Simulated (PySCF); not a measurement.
## Electronic structure of C5H13NOSi in real space

The calculation's input:

```
{"job": {"kind": "nmr", "xc": "PBE0", "basis": "pcSseg-1"}, "charge": 0, "multiplicity": 1}
C     -3.217641    -0.305793    -0.368180
C     -2.389854     0.605539     0.525061
O     -1.303291     1.174172    -0.147815
Si    -0.032636     0.508795    -0.896379
C      1.025179    -0.606218     0.238539
C      1.886044     0.142821     1.273564
C      3.072688    -0.145856     0.351118
N      2.265732    -1.131252    -0.368365
H     -3.539431     0.238336    -1.252344
H     -2.623241    -1.159472    -0.683350
H     -4.092594    -0.659778     0.170251
H     -3.002699     1.441565     0.879876
H     -2.029120     0.046675     1.397203
H     -0.389545    -0.307567    -2.065452
H      0.669046     1.731124    -1.265863
H      0.441259    -1.432331     0.665213
H      1.956013    -0.368003     2.231241
H      1.648404     1.191608     1.437042
H      3.960206    -0.586931     0.811878
H      3.373104     0.724554    -0.243827
H      2.313457    -1.085045    -1.380476
```

Launched as:

```sh
OMP_NUM_THREADS=1 python probes_run.py task.json out
```

Geometry: GFN2-xTB.

These are results of PySCF, PBE0/pcSseg-1, SCF density, gas phase, non-relativistic, not measurements.

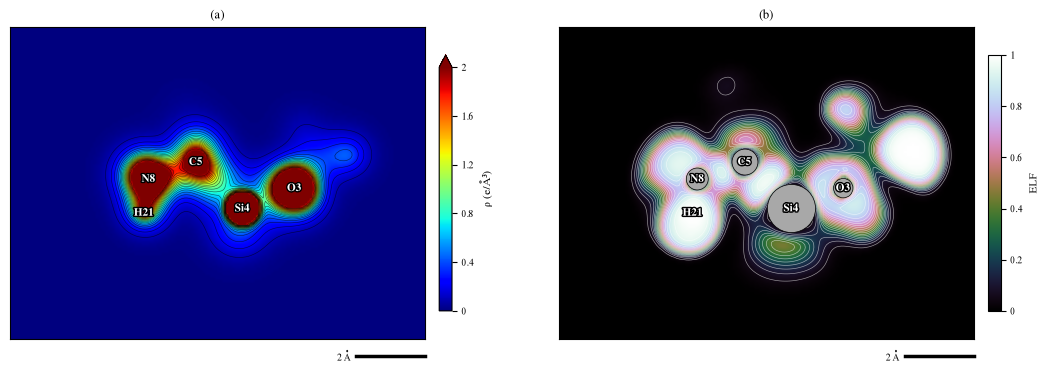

Figure 1. (a) electron density; (b) ELF on the plane of atoms O3, Si4 and C5. Grey discs cover the atomic cores in the ELF map.

Q: Interpret the plot.

A:
- Atoms in the plane: O, Si, C, N and H.
- C–N (1.48 Å): the density is about 1.8 e/Å³ at the midpoint; the ELF peaks at about 0.90 between the atoms, as expected for localised, covalent bonding.
- Si–O (1.62 Å): ρ at the midpoint is about 1.2 e/Å³; the ELF peaks at about 0.85 between the atoms: a short, strongly polar bond.
- C–Si (1.91 Å): ρ is about 0.94 e/Å³ halfway; the ELF peaks at about 0.95 between the atoms, as expected for a covalent bond.
- N–H (1.01 Å): the density is about 2.8 e/Å³ at the midpoint; the ELF climbs to about 1 towards the hydrogen, as it does in any bond to H: a covalent bond by its length.
- The ELF also peaks beside O3 and N8, away from the bonds: lone-pair regions.

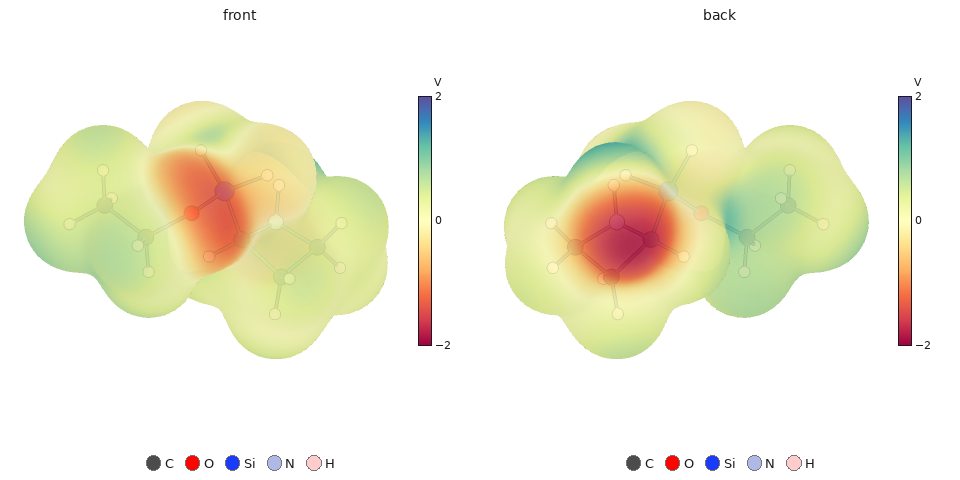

Figure 2. The electrostatic potential painted on the density surface at 0.002 e/bohr³, seen from the front and from behind; red is negative and blue positive.

Q: Describe the electrostatic potential map.

A: The most negative region (about −1.8 V) lies over N8, the most positive (about +1.3 V) over Si4 and H21. N8 is a likely acceptor of a hydrogen bond.

Run time: the PBE0/pcSseg-1 NMR shielding run behind this (21 atoms in its input) took 80 s of wall time on one thread of Intel Xeon at 2.7 GHz, with a peak memory of 1 GiB. The host was shared with other jobs, which can slow a run.
